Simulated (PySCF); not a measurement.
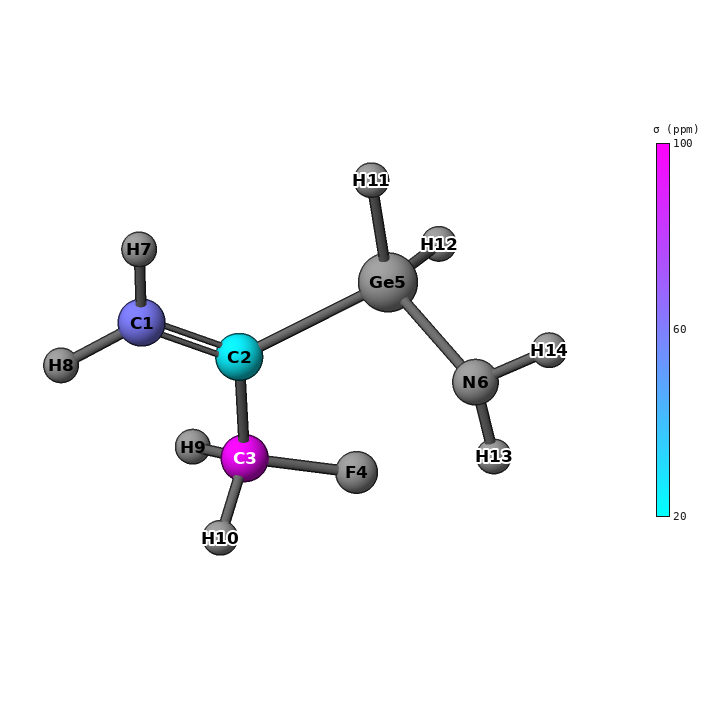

Atoms are coloured by their isotropic NMR shieldings (C only, the others grey). Geometry: an end point of a reaction path computed with GFN2-xTB. Properties computed with GIAO PBE0/pcSseg-1 NMR shielding, non-relativistic, gas phase (PySCF 2.14.0).

Give the isotropic NMR shieldings of the C atoms atom by atom.

| atom | σ (ppm) |
| --- | --- |
| C1 | 60.2 |
| C2 | 24.6 |
| C3 | 96.9 |

Timing: the PBE0/pcSseg-1 NMR shielding run behind this (14 atoms in its input) took 50 s of wall time on one thread (processor not recorded).
